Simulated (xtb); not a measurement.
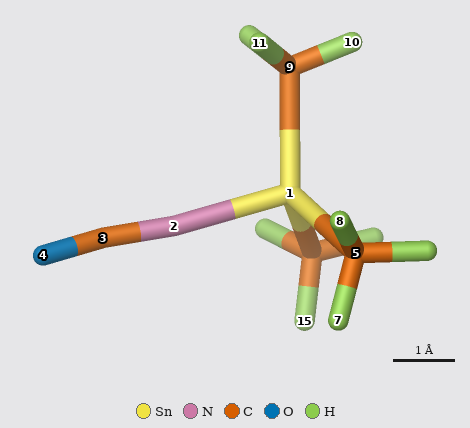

Figure 1. The input geometry (stick view, seen at a tilt; atoms are numbered from 1 in the order of the input). Sticks mark near contacts.

## Geometry relaxation, with input and output: C4H9NOSn (part 1 of 4)

The run: geometry relaxation of C4H9NOSn (Sn(NCO)Me3), SMILES [CH3][Sn]([CH3])([CH3])[N]=C=O. Method and program: GFN1-xTB (xtb 6.7.1).

Input file (geom.xyz)
```
16

Sn    -0.05803     0.03975    -0.21196
N     -0.07040    -0.08287     1.81483
C     -0.11856    -0.02251     3.02507
O      0.10730     0.05238     4.12935
C      2.11765    -0.03581    -0.70701
H      2.31691    -0.18232    -1.86923
H      2.65474    -0.90523    -0.16119
H      2.61767     0.96690    -0.38388
C     -1.12454     1.76943    -0.68134
H     -1.04712     2.01990    -1.76785
H     -0.59407     2.70913    -0.09558
H     -2.15312     1.91021    -0.29259
C     -1.03774    -1.82317    -0.70308
H     -2.06292    -1.80183    -0.18334
H     -0.51615    -2.75879    -0.32097
H     -1.19543    -1.91000    -1.79657
```

Hardware: 1 thread of Intel Xeon @ 2.70GHz, 189 GiB of memory available, shared host.

Run as:
```bash
xtb geom.xyz --gfn 1 -o lax --parallel 1 > geom.out 2> xtb.err
```

Output
```
* xtb version 6.7.1
   ID    Z sym.   atoms
    1   50 Sn     1
    2    7 N      2
    3    6 C      3, 5, 9, 13
    4    8 O      4
    5    1 H      6-8, 10-12, 14-16

           -------------------------------------------------
          |                Calculation Setup                |
           -------------------------------------------------

          program call               : xtb geom.xyz --gfn 1 -o lax --parallel 1
          coordinate file            : geom.xyz
          omp threads                :                     1

           -------------------------------------------------
          |                 G F N 1 - x T B                 |
           -------------------------------------------------

      * Hamiltonian:
        H0-scaling (s, p, d)           1.850000    2.250000    2.000000
        zeta-weighting                 0.000000
      * Dispersion:
        s8                             2.400000
        a1                             0.630000
        a2                             5.000000
        s9                             0.000000
      * Repulsion:
        kExp                           1.500000
        rExp                           1.000000
      * Coulomb:
        alpha                          2.000000
        third order                    atomic
        anisotropic                    false
      * Halogen bond correction:
        rad-scale                      1.300000
        damping                        0.440000

          ...................................................
          :                      SETUP                      :
          :.................................................:
          :  # basis functions                  52          :
          :  # atomic orbitals                  51          :
          :  # shells                           33          :
          :  # electrons                        40          :
          :  # halogen bonds                     0          :
          :  max. iterations                   250          :
          :  Hamiltonian                  GFN1-xTB          :
          :  restarted?                      false          :
          :  GBSA solvation                  false          :
          :  PC potential                    false          :
          :  electronic temp.          300.0000000     K    :
          :  accuracy                    1.0000000          :
          :  -> integral cutoff          0.2500000E+02      :
          :  -> integral neglect         0.1000000E-07      :
          :  -> SCF convergence          0.1000000E-05 Eh   :
          :  -> wf. convergence          0.2000000E-04 e    :
          :  Broyden damping             0.4000000          :
          :  net charge                          0          :
          :  unpaired electrons                  0          :
          ...................................................

 iter      E             dE          RMSdq      gap      omega  full diag
   1    -23.7712753 -0.237713E+02  0.749E+00    3.88       0.0  T
   2    -23.8729831 -0.101708E+00  0.456E+00    4.60       1.0  T
   3    -23.8665756  0.640750E-02  0.187E+00    4.63       1.0  T
   4    -23.8832448 -0.166692E-01  0.281E-01    4.65       1.0  T
   5    -23.8838684 -0.623531E-03  0.887E-02    4.68       1.0  T
   6    -23.8839946 -0.126199E-03  0.110E-02    4.67       2.3  T
   7    -23.8839973 -0.270649E-05  0.269E-03    4.66       9.3  T
   8    -23.8839973 -0.609004E-07  0.578E-04    4.66      43.3  T
   9    -23.8839973 -0.910923E-09  0.217E-04    4.66     115.4  T
  10    -23.8839973 -0.137362E-09  0.784E-05    4.66     318.9  T
  11    -23.8839973 -0.236646E-10  0.910E-06    4.66    2746.7  T

   *** convergence criteria satisfied after 11 iterations ***

         #    Occupation            Energy/Eh            Energy/eV
      -------------------------------------------------------------
         1        2.0000           -0.9593787             -26.1060
       ...           ...                  ...                  ...
        14        2.0000           -0.5205724             -14.1655
        15        2.0000           -0.5175279             -14.0827
        16        2.0000           -0.5128808             -13.9562
        17        2.0000           -0.4668518             -12.7037
        18        2.0000           -0.4561431             -12.4123
        19        2.0000           -0.4386697             -11.9368
        20        2.0000           -0.4343547             -11.8194 (HOMO)
        21                         -0.2630581              -7.1582 (LUMO)
        22                         -0.2068034              -5.6274
        23                         -0.1978881              -5.3848
        24                         -0.1711721              -4.6578
        25                         -0.1630509              -4.4368
       ...                                ...                  ...
        51                          1.5493511              42.1600
      -------------------------------------------------------------
                  HL-Gap            0.1712967 Eh            4.6612 eV
             Fermi-level           -0.3487064 Eh           -9.4888 eV

 SCC (total)                   0 d,  0 h,  0 min,  0.029 sec
 SCC setup                      ...        0 min,  0.000 sec (  0.802%)
 Dispersion                     ...        0 min,  0.000 sec (  0.293%)
 classical contributions        ...        0 min,  0.000 sec (  0.116%)
 integral evaluation            ...        0 min,  0.007 sec ( 23.188%)
 iterations                     ...        0 min,  0.008 sec ( 27.653%)
 molecular gradient             ...        0 min,  0.013 sec ( 46.581%)
 printout                       ...        0 min,  0.000 sec (  1.306%)

         :::::::::::::::::::::::::::::::::::::::::::::::::::::
         ::                     SUMMARY                     ::
         :::::::::::::::::::::::::::::::::::::::::::::::::::::
         :: total energy             -23.640720904325 Eh    ::
         :: gradient norm              0.226600162674 Eh/a0 ::
         :: HOMO-LUMO gap              4.661219935478 eV    ::
         ::.................................................::
         :: SCC energy               -23.883997335326 Eh    ::
         :: -> electrostatic           0.059647057416 Eh    ::
         :: repulsion energy           0.249303667827 Eh    ::
         :: dispersion energy         -0.006027236826 Eh    ::
         :: halogen bond corr.         0.000000000000 Eh    ::
         :: add. restraining           0.000000000000 Eh    ::
         :: total charge              -0.000000000000 e     ::
         :::::::::::::::::::::::::::::::::::::::::::::::::::::

      -----------------------------------------------------------
     |                   =====================                   |
     |                        A N C O P T                        |
     |                   =====================                   |
     |               Approximate Normal Coordinate               |
     |                Rational Function Optimizer                |
      -----------------------------------------------------------
      -----------------------------------------------------------
     |                   =====================                   |
     |                        A N C O P T                        |
     |                   =====================                   |
     |               Approximate Normal Coordinate               |
     |                Rational Function Optimizer                |
      -----------------------------------------------------------

          ...................................................
          :                      SETUP                      :
          :.................................................:
          :   optimization level               lax          :
          :   max. optcycles                   200          :
          :   ANC micro-cycles                  20          :
          :   degrees of freedom                42          :
          :.................................................:
          :   RF solver                   davidson          :
          :   write xtbopt.log                true          :
          :   linear?                        false          :
          :   energy convergence         0.2000000E-04 Eh   :
          :   grad. convergence          0.2500000E-02 Eh/α :
          :   maxmium RF displ.          1.0000000          :
          :   Hlow (freq-cutoff)         0.1000000E-01      :
          :   Hmax (freq-cutoff)         5.0000000          :
          :   S6 in model hess.         20.0000000          :
          ...................................................

generating ANC from exact Hessian ...
Using Lindh-Hessian (1995)
 Shifting diagonal of input Hessian by    9.8982971465455434E-003
 Lowest  eigenvalues of input Hessian
    0.000000    0.000000    0.000000    0.000000    0.000000    0.000000
    0.010000    0.010023    0.010073    0.010203    0.010344    0.010454
    0.010809    0.010891    0.010980    0.012491    0.015272    0.016058
 Highest eigenvalues
    0.875968    0.966500    0.973096    0.989155    1.265055    3.082267

........................................................................
.............................. CYCLE    1 ..............................
........................................................................

 iter      E             dE          RMSdq      gap      omega  full diag
   1    -23.8839973 -0.238840E+02  0.152E-06    4.66       0.0  T
   2    -23.8839973 -0.142109E-13  0.441E-07    4.66   56752.5  T
   3    -23.8839973 -0.532907E-13  0.272E-07    4.66   91951.1  T
     SCC iter.                  ...        0 min,  0.003 sec
     gradient                   ...        0 min,  0.014 sec
 * total energy  :   -23.6407209 Eh     change       -0.9237056E-12 Eh
   gradient norm :     0.2266001 Eh/α   predicted     0.0000000E+00 (-100.00%)
   displ. norm   :     0.3568925 α      lambda       -0.5490307E-01
   maximum displ.:     0.1845922 α      in ANC's #32, #31, #27, ...

........................................................................
.............................. CYCLE    2 ..............................
........................................................................

 iter      E             dE          RMSdq      gap      omega  full diag
   1    -23.9462755 -0.239463E+02  0.398E-01    4.66       0.0  T
   2    -23.9487995 -0.252399E-02  0.238E-01    4.66       1.0  T
   3    -23.9496641 -0.864671E-03  0.786E-02    4.63       1.0  T
   4    -23.9496677 -0.350872E-05  0.224E-02    4.62       1.1  T
   5    -23.9496685 -0.868896E-06  0.601E-03    4.62       4.2  T
   6    -23.9496686 -0.128814E-06  0.148E-03    4.62      16.9  T
   7    -23.9496687 -0.241189E-07  0.368E-04    4.62      68.0  T
   8    -23.9496687 -0.104158E-08  0.762E-05    4.62     327.9  T
   9    -23.9496687 -0.384119E-10  0.245E-05    4.62    1020.4  T
     SCC iter.                  ...        0 min,  0.006 sec
     gradient                   ...        0 min,  0.014 sec
 * total energy  :   -23.6760500 Eh     change       -0.3532911E-01 Eh
   gradient norm :     0.0604076 Eh/α   predicted    -0.3094810E-01 ( -12.40%)
   displ. norm   :     0.3414248 α      lambda       -0.1118156E-01
   maximum displ.:     0.1449206 α      in ANC's #9, #4, #16, ...

........................................................................
.............................. CYCLE    3 ..............................
........................................................................

 iter      E             dE          RMSdq      gap      omega  full diag
   1    -23.9800829 -0.239801E+02  0.148E-01    4.51       0.0  T
   2    -23.9803196 -0.236611E-03  0.825E-02    4.47       1.0  T
   3    -23.9803805 -0.609870E-04  0.410E-02    4.46       1.0  T
   4    -23.9803832 -0.264426E-05  0.102E-02    4.45       2.5  T
   5    -23.9803835 -0.330754E-06  0.295E-03    4.45       8.5  T
   6    -23.9803836 -0.324422E-07  0.638E-04    4.45      39.2  T
   7    -23.9803836 -0.217395E-08  0.119E-04    4.45     209.5  T
   8    -23.9803836 -0.208136E-09  0.279E-05    4.45     895.3  T
     SCC iter.                  ...        0 min,  0.005 sec
     gradient                   ...        0 min,  0.013 sec
 * total energy  :   -23.6785875 Eh     change       -0.2537517E-02 Eh
   gradient norm :     0.0549087 Eh/α   predicted    -0.6242502E-02 ( 146.01%)
   displ. norm   :     0.4657053 α      lambda       -0.8278048E-02
   maximum displ.:     0.3072366 α      in ANC's #9, #4, #2, ...

........................................................................
.............................. CYCLE    4 ..............................
........................................................................

 iter      E             dE          RMSdq      gap      omega  full diag
   1    -23.9817404 -0.239817E+02  0.937E-02    4.46       0.0  T
   2    -23.9818969 -0.156451E-03  0.385E-02    4.45       1.0  T
   3    -23.9819144 -0.175753E-04  0.154E-02    4.45       1.6  T
   4    -23.9819149 -0.452239E-06  0.768E-03    4.45       3.3  T
   5    -23.9819151 -0.177184E-06  0.146E-03    4.44      17.1  T
   6    -23.9819151 -0.653230E-08  0.387E-04    4.44      64.6  T
   7    -23.9819151 -0.736005E-09  0.653E-05    4.44     382.8  T
   8    -23.9819151 -0.476703E-10  0.135E-05    4.44    1847.7  T
     SCC iter.                  ...        0 min,  0.005 sec
     gradient                   ...        0 min,  0.012 sec
 * total energy  :   -23.6770034 Eh     change        0.1584163E-02 Eh
   gradient norm :     0.0694953 Eh/α   predicted    -0.5036712E-02 (-417.94%)
   displ. norm   :     0.2650443 α      lambda       -0.1074313E-01
   maximum displ.:     0.1603787 α      in ANC's #4, #9, #31, ...

........................................................................
.............................. CYCLE    5 ..............................
........................................................................

 iter      E             dE          RMSdq      gap      omega  full diag
   1    -23.9740533 -0.239741E+02  0.214E-01    4.54       0.0  T
   2    -23.9747263 -0.673043E-03  0.121E-01    4.56       1.0  T
   3    -23.9749750 -0.248717E-03  0.330E-02    4.58       1.0  T
   4    -23.9749756 -0.561466E-06  0.678E-03    4.59       3.7  T
   5    -23.9749758 -0.239894E-06  0.239E-03    4.58      10.5  T
   6    -23.9749759 -0.389030E-07  0.603E-04    4.58      41.4  T
   7    -23.9749759 -0.165378E-08  0.121E-04    4.58     206.8  T
   8    -23.9749759 -0.135973E-09  0.113E-05    4.58    2204.5  T
     SCC iter.                  ...        0 min,  0.005 sec
     gradient                   ...        0 min,  0.008 sec
 * total energy  :   -23.6808126 Eh     change       -0.3809242E-02 Eh
   gradient norm :     0.0389889 Eh/α   predicted    -0.5748909E-02 (  50.92%)
   displ. norm   :     0.1846794 α      lambda       -0.2363450E-02
   maximum displ.:     0.0904591 α      in ANC's #10, #11, #5, ...
```

Timing: the xtb run behind this (16 atoms in its input) needed 0.33 s (wall time) on one thread of Intel Xeon at 2.7 GHz. The machine was shared with other jobs.
